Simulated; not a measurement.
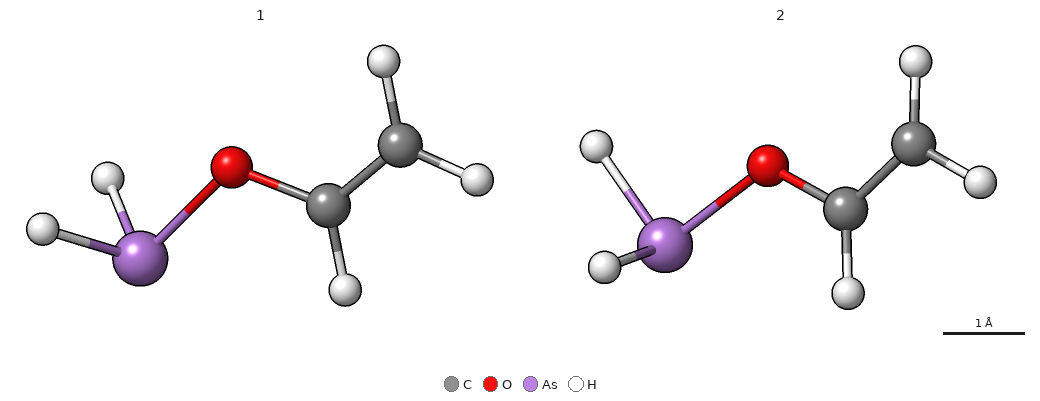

Two geometries of C2H5AsO, drawn at one scale. One is the start of a relaxation, the other its converged end. The picture is a ball-and-stick view, seen at a tilt.

Method: RKS PBE0-D4/def2-SVP. (no spin polarisation; force threshold 0.02 eV/Å; at most 50 steps)

Question: Which geometry has the lower energy?

Answer: Structure 1 is the relaxed one. The run was meant to prepare an end point of a later path (hydrogen shift) calculation, from a guessed geometry; whether the relaxed structure still is that end point isn't judged here. The energy falls by 0.289 eV in 18 geometry steps. Largest force component: 3 eV/Å at the start, 0.013 eV/Å at the end. The forces were under the threshold at step 12 (counted from 0), but the run went on from there. The atom that moves furthest after the best rigid fit is an H atom (0.72 Å). By element the largest moves are H 0.72 Å, O 0.46 Å, As 0.39 Å, C 0.08 Å. Near-neighbour distances that change, for instance: C–H 1.033 → 1.092 Å, C–H 1.140 → 1.091 Å, C–H 1.062 → 1.101 Å, As–H 1.559 → 1.528 Å. Among the angles between lasting bonds that change: H–As–H 96.7° → 91.4°, C–O–As 123.0° → 118.2°, O–C–H 119.9° → 116.2°. Among other motions, groups turn about As–O by about 60°. The run took 78 s on 2 threads of Intel(R) Xeon(R) Processor @ 2.70GHz, on a shared host, peak memory 0.23 GiB.
